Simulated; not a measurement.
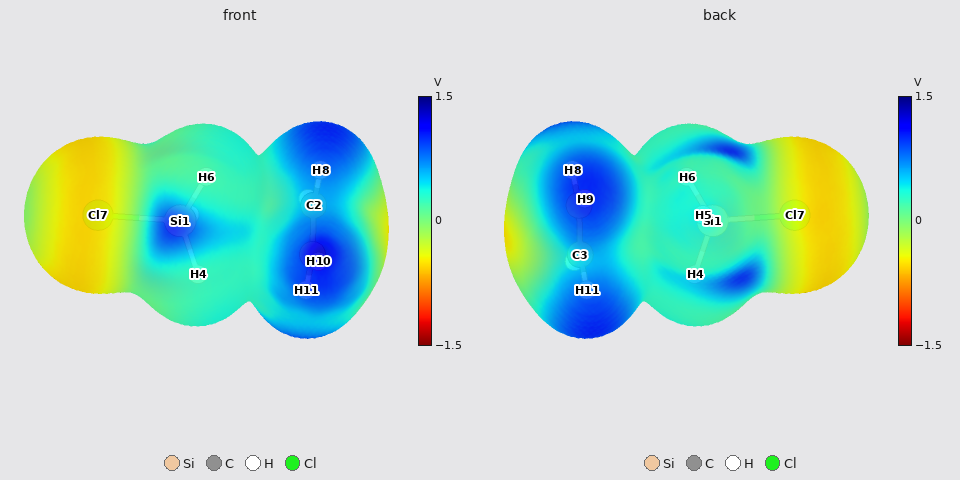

Figure 1: ClH$_{3}$Si···C$_{2}$H$_{4}$. The electrostatic potential painted on the density surface at 0.002 e/bohr³, seen from the front and from behind; the colour scale runs from red (negative) to blue (positive).

The product side of a reaction path; geometry: PBE0-D4/def2-TZVP.

Level of theory: RKS PBE0-D4/def2-TZVPP.

```yaml
atoms:
  - { symbol: Si, position_ang: [-1.1400, 1.3298, 0.0957] }
  - { symbol: C, position_ang: [1.5078, -0.7856, -0.2846] }
  - { symbol: C, position_ang: [0.5476, -1.6081, 0.1114] }
  - { symbol: H, position_ang: [-1.8519, 0.0942, 0.4904] }
  - { symbol: H, position_ang: [-0.6667, 1.2507, -1.3033] }
  - { symbol: H, position_ang: [-0.0301, 1.6283, 1.0266] }
  - { symbol: Cl, position_ang: [-2.4856, 2.8898, 0.2106] }
  - { symbol: H, position_ang: [2.1627, -0.2920, 0.4251] }
  - { symbol: H, position_ang: [1.6820, -0.5779, -1.3347] }
  - { symbol: H, position_ang: [0.3776, -1.8217, 1.1611] }
  - { symbol: H, position_ang: [-0.1032, -2.1075, -0.5984] }
```

Question: Describe the electrostatic potential map.

Answer: The most negative region (about −0.5 V) lies over Cl7, the most positive (about +1.1 V) over H8, H9, H10 and H11.

Run time: the PBE0-D4/def2-TZVPP run behind this (11 atoms in its input) took 2.2 s on 4 threads of Arm Neoverse V2. The command was `dft run in.yaml --threads 4 --pin off --events-out ev --progress --plain --max-ram 9574MiB`. The host was shared, so the time is rough. The program was a development build.
